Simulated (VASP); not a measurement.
**Driving VASP from ASE on MoS2**

Do ASE scripts that read MoS2 from different structure formats give one answer, and do several routes find one equilibrium volume? All runs use LDA. Left out of this account: 1 further run (fields: a reference on another mesh). The start is a cell from a database of measured crystal structures.

Program: VASP 6.6.1. Level of theory: LDA; plane waves and PAW (Mo_sv, S). Results are calculated unless marked as measured.

## Step 1: Starting point

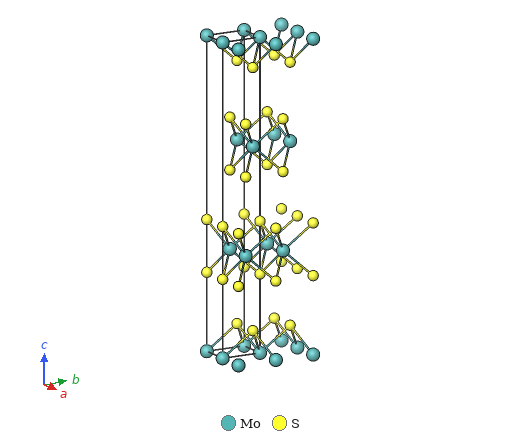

The starting structure, seen slightly off an axis (molybdenum teal, sulfur yellow). 2×2×1 cells are drawn. This picture shows the conventional cell, with its axes. Bonds to atoms that aren't drawn are left out. Some periodic images of atoms are drawn too.

As a file:

```cif
data_structure
_symmetry_space_group_name_H-M 'P 1'
_symmetry_Int_Tables_number 1
_cell_length_a 3.1600
_cell_length_b 3.1600
_cell_length_c 6.4149
_cell_angle_alpha 104.259
_cell_angle_beta 104.259
_cell_angle_gamma 60.000
_cell_volume 53.18
loop_
_atom_site_label
_atom_site_type_symbol
_atom_site_fract_x
_atom_site_fract_y
_atom_site_fract_z
_atom_site_occupancy
Mo1 Mo 0.00000 0.00000 0.00000 1
S2 S 0.25000 0.25000 0.75000 1
S3 S 0.41700 0.41700 0.25100 1
```

## Step 2: Self-consistent run (LDA, through ASE)

A single point through ASE, with the structure typed into the script.

Input file run.py:

```python
import numpy as np
from ase.calculators.vasp import Vasp
from ase import Atoms
from ase.dft.bandgap import bandgap

atoms = Atoms(['Mo', 'S', 'S'],
              cell=[[1.58, 2.73664028, 0.0], [-1.58, 2.73664028, 0.0], [0.0, -1.82442685, 6.15]],
              scaled_positions=[[0.0, 0.0, 0.0], [0.25, 0.25, 0.75], [0.417, 0.417, 0.251]],
              pbc=True)

calc = Vasp(
    xc='lda',
    pp='LDA',
    prec='Accurate',
    encut=400,
    ediff=1e-06,
    nelm=100,
    ismear=-1,
    sigma=0.05,
    lreal=False,
    algo='Normal',
    nbands=19,
    lasph=True,
    lorbit=11,
    lwave=False,
    lcharg=False,
    kpar=4,
    isif=2,
    pp_version='64',
    setups={'Mo': '_sv', 'S': ''},
    kpts=(9, 9, 9),
    gamma=True,
    txt='vasp.out',
)
atoms.calc = calc

print("energy (eV):", round(atoms.get_potential_energy(), 6))
print("Fermi level (eV):", round(calc.get_fermi_level(), 4))
print("forces (eV/A):")
print(np.round(atoms.get_forces(), 4))
print("stress (GPa, Voigt, tension positive):", np.round(atoms.get_stress() * 160.21766, 3))
gap, p1, p2 = bandgap(calc, direct=False)
print("gap on the mesh (eV):", round(gap, 4))
```

PAW data sets: Mo_sv and S (LDA family, release 64).

On the command line:

```
export ASE_VASP_COMMAND="mpirun -np 4 vasp_std"
python run.py
```

The program printed:

```text
energy (eV): -24.459799
Fermi level (eV): 7.9097
forces (eV/A):
[[ 0.      0.      0.0834]
 [ 0.     -0.     -0.0986]
 [ 0.      0.      0.0151]]
stress (GPa, Voigt, tension positive): [ 3.334  3.334  0.875  0.    -0.    -0.   ]
gap on the mesh (eV): 0.9154
```

Wall time 17 s (4 MPI ranks of AMD EPYC 7R43, shared host); peak memory 0.56 GiB; 62 s of CPU time.

The logs omit lines about the potential files and the build; timing stands in the text.

ASE turned this into the INCAR:

```
ENCUT = 400.000000
SIGMA = 0.050000
EDIFF = 1.00e-06
ALGO = Normal
PREC = Accurate
ISIF = 2
ISMEAR = -1
KPAR = 4
LORBIT = 11
NBANDS = 19
NELM = 100
LASPH = .TRUE.
LCHARG = .FALSE.
LWAVE = .FALSE.
LREAL = .FALSE.
```

ASE turned this into the KPOINTS:

```
KPOINTS created by Atomic Simulation Environment
0
Gamma
9 9 9
0 0 0
```

VASP's own log, vasp.out:

```text
[banner, memory and clock lines left out]
running    4 mpi-ranks, on    1 nodes
 distrk:  each k-point on    1 cores,    4 groups
 distr:  one band on    1 cores,    1 groups

 POSCAR found type information on POSCAR MoS
 POSCAR found :  2 types and       3 ions
 LDA part: xc-table for (Slater(with rela. corr.)+CA(PZ))
 , standard interpolation
 POSCAR, INCAR and KPOINTS ok, starting setup
 FFT: planning ... GRIDC
 FFT: planning ... GRID_SOFT
 FFT: planning ... GRID
 WAVECAR not read
 entering main loop
       N       E                     dE             d eps       ncg     rms          rms(c)
DAV:   1     0.158315304948E+03    0.15832E+03   -0.11796E+04  3350   0.107E+03
DAV:   2    -0.195698045938E+02   -0.17789E+03   -0.17350E+03  4005   0.303E+02
DAV:   3    -0.258575170647E+02   -0.62877E+01   -0.62393E+01  3809   0.536E+01
DAV:   4    -0.259310157413E+02   -0.73499E-01   -0.73457E-01  4177   0.616E+00
DAV:   5    -0.259318919390E+02   -0.87620E-03   -0.87616E-03  3832   0.634E-01    0.256E+01
DAV:   6    -0.248247518825E+02    0.11071E+01   -0.10177E+01  3767   0.213E+01    0.868E+00
DAV:   7    -0.245657272570E+02    0.25902E+00   -0.35747E+00  3641   0.123E+01    0.627E+00
DAV:   8    -0.244616403309E+02    0.10409E+00   -0.49619E-01  3919   0.480E+00    0.146E+00
DAV:   9    -0.244607413035E+02    0.89903E-03   -0.16537E-02  3659   0.823E-01    0.430E-01
DAV:  10    -0.244598254141E+02    0.91589E-03   -0.61358E-03  3685   0.568E-01    0.743E-02
DAV:  11    -0.244598051665E+02    0.20248E-04   -0.37477E-04  3644   0.145E-01    0.494E-02
DAV:  12    -0.244597985391E+02    0.66274E-05   -0.24542E-05  3715   0.320E-02    0.141E-02
DAV:  13    -0.244598001745E+02   -0.16354E-05   -0.10522E-05  3678   0.195E-02    0.845E-03
DAV:  14    -0.244597999406E+02    0.23395E-06   -0.14331E-06  2188   0.867E-03
   1 F= -.24459800E+02 E0= -.24459799E+02  d E =-.235663E-05
```

OUTCAR, selected parts (step 2):

```text
ion  position               nearest neighbor table
   1  0.000  0.000  0.000-   2 2.39   2 2.39   2 2.39   3 2.39   3 2.39   3 2.39
   2  0.250  0.250  0.750-   1 2.39   1 2.39   1 2.39
   3  0.417  0.417  0.251-   1 2.39   1 2.39   1 2.39

  LATTYP: Found a trigonal (rhomboedric) cell.
 ALAT       =     6.4149071187
 COS(alpha) =     0.8786713332

 Subroutine GETGRP returns: Found  6 space group operations
 (whereof  6 operations were pure point group operations)

The static configuration has the point symmetry C_3v.

 Found     85 irreducible k-points:

   k-points           NKPTS =     85   k-points in BZ     NKDIM =     85   number of bands    NBANDS=     19

   dimension x,y,z NGX =    24 NGY =   24 NGZ =   42
   dimension x,y,z NGXF=    48 NGYF=   48 NGZF=   84

   ENCUT  =  400.0 eV  29.40 Ry    5.42 a.u.   5.15  5.15 10.46*2*pi/ulx,y,z

   NELECT =      26.0000    total number of electrons

 k-points in reciprocal lattice and weights: KPOINTS created by Atomic Simulation Env
   0.00000000  0.00000000  0.00000000       0.001
   0.11111111 -0.00000000  0.00000000       0.008
   0.22222222  0.00000000  0.00000000       0.008
   0.33333333 -0.00000000  0.00000000       0.008
   0.44444444  0.00000000  0.00000000       0.008
   0.11111111  0.11111111  0.00000000       0.008
   0.22222222  0.11111111  0.00000000       0.016
   0.33333333  0.11111111  0.00000000       0.016
   0.44444444  0.11111111 -0.00000000       0.016
[...]
0.00000000  0.00000000  0.44444444       0.003
   0.11111111 -0.00000000  0.44444444       0.008

 average (electrostatic) potential at core
       1 -74.7528       2 -84.9078       3 -84.9119

 E-fermi :   7.9097

 k-point     1 :       0.0000    0.0000    0.0000
  band No.  band energies     occupation
    ...
      9       4.0321      2.00000
     10       5.1724      2.00000
     11       5.1724      2.00000
     12       6.2585      2.00000
     13       6.3122      2.00000
     14       9.5301      0.00000
     15       9.5301      0.00000
     16       9.9669      0.00000
     17       9.9669      0.00000
     18      12.9093      0.00000
    ...

 k-point     2 :       0.1111   -0.0000    0.0000
  band No.  band energies     occupation
    ...
      9       4.2331      2.00000
     10       4.5587      2.00000
     11       4.8834      2.00000
     12       6.2245      2.00000
     13       6.5232      2.00000
     14       9.3643      0.00000
     15       9.4633      0.00000
     16       9.7444      0.00000
     17       9.8644      0.00000
     18      13.7474      0.00000
    ...

 k-point     3 :       0.2222    0.0000    0.0000
  band No.  band energies     occupation
    ...
      9       3.5650      2.00000
     10       4.2959      2.00000
     11       4.7664      2.00000
     12       5.9799      2.00000
     13       6.1298      2.00000
     14       8.7257      0.00000
     15       9.3705      0.00000
     16       9.8954      0.00000
     17      10.4237      0.00000
     18      14.7946      0.00000
    ...

  Total       -1.1065855     -1.1065855     -0.2903161      0.0000000     -0.0000000      0.0000000
  in kB      -33.3361668    -33.3361669     -8.7458443      0.0000000     -0.0000000      0.0000000
  external PRESSURE =     -25.1393927 kB  Pullay stress =       0.0000000 kB

  energy-cutoff  :      400.00
  volume of cell :       53.18
      direct lattice vectors                 reciprocal lattice vectors
     1.580000000  2.736640280  0.000000000     0.316455696  0.182705781  0.054200542
    -1.580000000  2.736640280  0.000000000    -0.316455696  0.182705781  0.054200542
     0.000000000 -1.824426850  6.150000000     0.000000000  0.000000000  0.162601626

 POSITION                                       TOTAL-FORCE (eV/Angst)
 -----------------------------------------------------------------------------------
      0.00000      0.00000      0.00000         0.000000      0.000000      0.083437
      0.00000      0.00000      4.61250         0.000000     -0.000000     -0.098581
      0.00000      1.82443      1.54365         0.000000      0.000000      0.015144
 -----------------------------------------------------------------------------------
    total drift:                                0.000000      0.000004      0.000118

  FREE ENERGIE OF THE ION-ELECTRON SYSTEM (eV)
  ---------------------------------------------------
  free  energy   TOTEN  =       -24.4597999406 eV

  energy  without entropy=      -24.4597975839  energy(sigma->0) =      -24.45979876

 total charge
# of ion       s       p       d       tot
------------------------------------------
    1        2.301   6.231   4.008  12.541
    2        1.362   2.337   0.000   3.699
    3        1.363   2.334   0.000   3.697
--------------------------------------------------
tot          5.026  10.903   4.008  19.937

[... 3 further parts left out ...]
```

This run has no spin polarisation, although Mo can carry a moment. The gap is read on the k-mesh alone, so it is an upper bound where the band edges lie off the mesh. At this level the cell is under a tension of 2.5 GPa, so at these settings it is away from equilibrium.

Numbers from this step:

- SCF cycles: 14
- electrons: 26
- bands: 19
- irreducible k-points: 85
- symmetry operations: 6
- free energy (TOTEN): -24.46 eV
- Fermi energy: 7.910 eV
- pressure: -2.514 GPa
- metallic: no
- valence top at k: 0, 0, 0.4444
- conduction bottom at k: -0.3333, 0.3333, 0.1111
- least direct gap at k: -0.3333, 0.3333, 0.1111
- gap on the k-mesh: 0.9154 eV
- least direct gap on the k-mesh: 1.714 eV

Force by atom:

```
atom  x (eV/Å)  y (eV/Å)  z (eV/Å)    size
 Mo1    0.0000    0.0000    0.0834  0.0834
  S2    0.0000    0.0000   -0.0986  0.0986
  S3    0.0000    0.0000    0.0151  0.0151
```

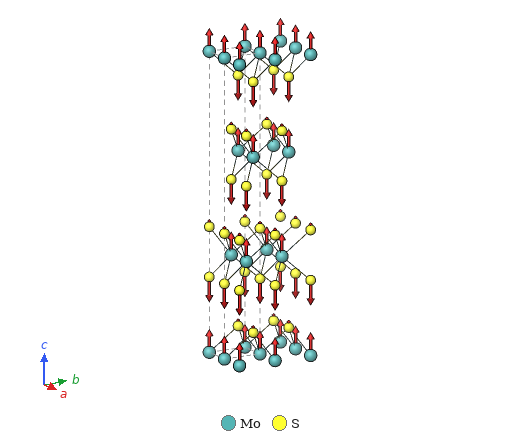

Force as arrows, the longest 0.0986 eV/Å. Bonds to atoms that aren't drawn are left out. 2×2×1 conventional cells are drawn. Some periodic images of atoms are drawn too.

The pressure is -2.51 GPa and the largest force 0.099 eV/Å, so the cell is not at a minimum at these settings.

(Part 1 of 4 ends here.)

[Lines on the potential files, build, host, timing and source positions are cut from VASP's logs without a mark.]

[Logs are printed without paths, hosts, clocks, repeated set-up lines and the standing remarks that a program may print on its own settings, such as how far it seeks lower states.]

[Hosts, paths, dates, database ids (printed as entryN), source tags and the programs' standing remarks are cut or masked in the printed files.]

[A measured line is paired with the nearest computed mode of its activity, which favours agreement.]

[In band tables of VASP the shares of atoms and orbitals are scaled to a sum of 1 inside the atoms' spheres.]
